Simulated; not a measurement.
# C4H14AuClP2 (SMILES C[PH](C)->[Au]([Cl])<-[PH](C)C) at wB97M-V/ANO-R1 (sfX2C, accuracy low)

Aim: the energy change on altering one bond length of C4H14AuClP2 at wB97M-V/ANO-R1 (sfX2C, accuracy low), from 2 runs. 

The calculation is run with an electronic-structure code.

4 further runs of the same task are left out: 3 for a known fault of the program, 1 set aside as unsound or not needed.

### 1 The system as given

The species is C4H14AuClP2 (22 atoms), meant as a singlet with charge 0. As SMILES, `C[PH](C)->[Au]([Cl])<-[PH](C)C`. The shape comes from GFN2-xTB, which is rough for such elements, and wasn't checked as a minimum. This is one conformer, not always the lowest.

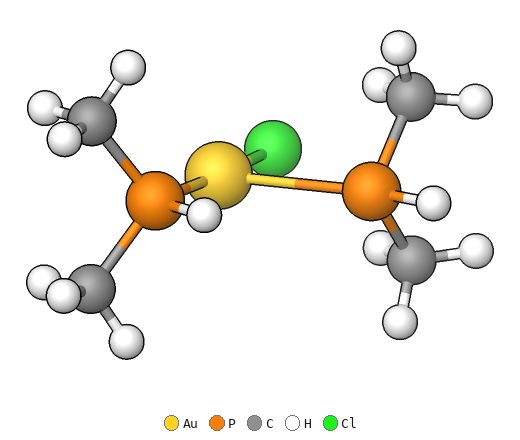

The structure, seen from a chosen angle (gold amber, phosphorus orange, carbon grey, hydrogen white, chlorine green).

### 2 A single-point energy at wB97M-V/ANO-R1 (sfX2C, accuracy low)

Contents of in.yaml:

```yaml
crystal:
  periodic: [false, false, false]
  atoms:
    - {symbol: Au, position_ang: [0.124600, 0.013160, -1.372840]}
    - {symbol: P, position_ang: [1.851530, 0.004650, 0.076960]}
    - {symbol: C, position_ang: [2.970500, -1.430900, 0.021010]}
    - {symbol: C, position_ang: [2.987360, 1.427330, 0.025970]}
    - {symbol: H, position_ang: [1.513970, 0.004020, 1.418780]}
    - {symbol: H, position_ang: [2.389690, -2.335410, 0.198900]}
    - {symbol: H, position_ang: [3.760780, -1.342710, 0.766880]}
    - {symbol: H, position_ang: [3.408150, -1.487360, -0.976700]}
    - {symbol: H, position_ang: [3.424690, 1.483060, -0.971820]}
    - {symbol: H, position_ang: [2.417330, 2.337690, 0.208350]}
    - {symbol: H, position_ang: [3.777120, 1.326550, 0.770800]}
    - {symbol: P, position_ang: [-1.753940, -0.000710, 0.776820]}
    - {symbol: C, position_ang: [-2.744280, 1.392620, 0.111020]}
    - {symbol: C, position_ang: [-2.732980, -1.395480, 0.097210]}
    - {symbol: H, position_ang: [-2.350200, -0.009460, 2.049630]}
    - {symbol: H, position_ang: [-2.372380, 2.333040, 0.515380]}
    - {symbol: H, position_ang: [-3.795700, 1.266420, 0.366370]}
    - {symbol: H, position_ang: [-2.625450, 1.392860, -0.972340]}
    - {symbol: H, position_ang: [-2.614420, -1.383670, -0.986130]}
    - {symbol: H, position_ang: [-2.353280, -2.336870, 0.491980]}
    - {symbol: H, position_ang: [-3.785330, -1.280530, 0.353930]}
    - {symbol: Cl, position_ang: [-1.497770, 0.021710, -2.970140]}
basis:
  gaussian:
    orbitals: ANO-R1.json
hamiltonian:
  xc: {name: wB97M-V}
output: {orbitals: {seedname: orbitals}}
accuracy: low
```

The basis set ANO-R1 is read from a file made from the Basis Set Exchange's data (not shown).

The run is started by

```console
dft run in.yaml --threads 8 --pin off --max-ram 17400MiB --events-out events.jsonl --progress --plain --runs-dir runs
```

Standard output:

```text
Warning: RAYON_NUM_THREADS=8 ignored (pool sized by the plan → 8); use --threads N
Functional definition: wB97M-V
  name "wB97M-V"
  parameter omega = 0.3/bohr
  parameter cx = 0.15
  parameter cx01 = 1.007
  parameter cx10 = 0.259
  parameter css00 = 0.443
  parameter css04 = -1.437
  parameter css10 = -4.535
  parameter css20 = -3.390
  parameter css43 = 4.278
  parameter cos00 = 1.000
  parameter cos10 = 1.358
  parameter cos20 = 2.924
  parameter cos21 = -8.812
  parameter cos60 = -1.390
  parameter cos61 = 9.142
  parameter b = 6.0
  parameter c = 0.01
  gx(w, u) = 1 - cx + cx01*u + cx10*w
  gss(w, u) = css00 + css04*u^4 + css10*w + css20*w^2 + css43*w^4*u^3
  gos(w, u) = cos00 + cos10*w + (cos20 + cos21*u)*w^2 + (cos60 + cos61*u)*w^6
  exchange = spin_sum(e_x_unif_sr(omega)*gx(b97_w, b97_u_x)) + cx*exact_x_sr(omega) + exact_x_lr(omega)
  correlation = spin_sum(e_c_pw_mod_same_spin*gss(b97_w, b97_u_same))
      + integral(e_c_pw_mod_opposite_spin*gos(b97_w_opposite, b97_u_opposite)) + vv10(b, c)
2655 factors; integrals over basis functions are off by at most 6.4e-4 eV
783 factors; integrals over basis functions are off by at most 5.2e-6 eV
mean field evaluation 1: about -553022.7829 eV, gradient 6.3e1 eV
mean field evaluation 2: about -553026.7815 eV, gradient 5.0e1 eV
mean field evaluation 4: about -553032.4174 eV, gradient 3.3e0 eV
mean field evaluation 8: about -553032.5890 eV, gradient 2.3e-1 eV
mean field evaluation 16: about -553032.5892 eV, gradient 2.0e-4 eV
mean field -553032.58919150 eV, -20323.5727938350 hartree, gradient 6.9e-5 eV, S^2 0.000000; 0 other end points of the search recorded, 0 dependent functions left out
reference -553032.58933325 eV, -20323.5727990443 hartree; 82, 82 occupied and 154, 154 virtual orbitals, 2655 factors
Total energy: -553032.58933325 eV, -20323.5727990443 hartree
Relativity: scalar
```

Run time: 21 s. Hardware: 8 threads of Intel Xeon 6975P-C (Granite Rapids), shared host; peak memory 2.2 GiB.

### 3 The distorted shape, same level

Contents of in.yaml:

```yaml
crystal:
  periodic: [false, false, false]
  atoms:
    - {symbol: Au, position_ang: [0.229813, 0.001667, -1.398507]}
    - {symbol: P, position_ang: [1.956743, -0.006843, 0.051293]}
    - {symbol: C, position_ang: [3.075713, -1.442393, -0.004657]}
    - {symbol: C, position_ang: [3.092573, 1.415837, 0.000303]}
    - {symbol: H, position_ang: [1.619183, -0.007473, 1.393113]}
    - {symbol: H, position_ang: [2.494903, -2.346903, 0.173233]}
    - {symbol: H, position_ang: [3.865993, -1.354203, 0.741213]}
    - {symbol: H, position_ang: [3.513363, -1.498853, -1.002367]}
    - {symbol: H, position_ang: [3.529903, 1.471567, -0.997487]}
    - {symbol: H, position_ang: [2.522543, 2.326197, 0.182683]}
    - {symbol: H, position_ang: [3.882333, 1.315057, 0.745133]}
    - {symbol: P, position_ang: [-1.648727, -0.012203, 0.751153]}
    - {symbol: C, position_ang: [-2.639067, 1.381127, 0.085353]}
    - {symbol: C, position_ang: [-2.627767, -1.406973, 0.071543]}
    - {symbol: H, position_ang: [-2.244987, -0.020953, 2.023963]}
    - {symbol: H, position_ang: [-2.267167, 2.321547, 0.489713]}
    - {symbol: H, position_ang: [-3.690487, 1.254927, 0.340703]}
    - {symbol: H, position_ang: [-2.520237, 1.381367, -0.998007]}
    - {symbol: H, position_ang: [-2.509207, -1.395163, -1.011797]}
    - {symbol: H, position_ang: [-2.248067, -2.348363, 0.466313]}
    - {symbol: H, position_ang: [-3.785330, -1.280530, 0.353930]}
    - {symbol: Cl, position_ang: [-1.392557, 0.010217, -2.995807]}
basis:
  gaussian:
    orbitals: ANO-R1.json
hamiltonian:
  xc: {name: wB97M-V}
output: {orbitals: {seedname: orbitals}}
accuracy: low
```

The basis set ANO-R1 is read from a file made from the Basis Set Exchange's data (not shown).

The run is started by

```console
dft run in.yaml --threads 8 --pin off --max-ram 17400MiB --events-out events.jsonl --progress --plain --runs-dir runs
```

Standard output, shortened:

```text
Warning: RAYON_NUM_THREADS=8 ignored (pool sized by the plan → 8); use --threads N
[... 2 set-up lines as earlier in the session ...]
[...]
  gx(w, u) = 1 - cx + cx01*u + cx10*w
  gss(w, u) = css00 + css04*u^4 + css10*w + css20*w^2 + css43*w^4*u^3
  gos(w, u) = cos00 + cos10*w + (cos20 + cos21*u)*w^2 + (cos60 + cos61*u)*w^6
[...]
      + integral(e_c_pw_mod_opposite_spin*gos(b97_w_opposite, b97_u_opposite)) + vv10(b, c)
2655 factors; integrals over basis functions are off by at most 6.4e-4 eV
783 factors; integrals over basis functions are off by at most 6.2e-6 eV
[...]
mean field -553032.44098646 eV, -20323.5673474002 hartree, gradient 7.1e-5 eV, S^2 0.000000; 0 other end points of the search recorded, 0 dependent functions left out
reference -553032.44112828 eV, -20323.5673526120 hartree; 82, 82 occupied and 154, 154 virtual orbitals, 2655 factors
Total energy: -553032.44112828 eV, -20323.5673526120 hartree
Relativity: scalar
```

Wall time 21 s (8 threads of Intel Xeon 6975P-C (Granite Rapids), shared host); peak memory 2.2 GiB.

### 4 Outcome

Level: wB97M-V/ANO-R1 (sfX2C, accuracy low).

| quantity | value |
| --- | --- |
| first shape: total energy | -20323.57280 Eh |
| first shape: HOMO energy | -7.78 eV |
| first shape: LUMO energy | 1.43 eV |
| first shape: HOMO–LUMO gap | 9.22 eV |
| distorted shape: total energy | -20323.56735 Eh |
| distorted shape: HOMO energy | -7.79 eV |
| distorted shape: LUMO energy | 1.42 eV |
| distorted shape: HOMO–LUMO gap | 9.21 eV |
| energy change with the C14–H21 bond stretched from 1.089 to 1.198 Å | 0.148 eV |

**Reading.** With the C14–H21 bond stretched from 1.089 to 1.198 Å the energy rises by 0.15 eV (3.4 kcal/mol). The first shape isn't relaxed at this level, so the change isn't measured from a minimum. The accuracy setting (first shape) is loose, so the last digits carry no meaning. The accuracy setting (distorted shape) is loose, so the last digits carry no meaning.
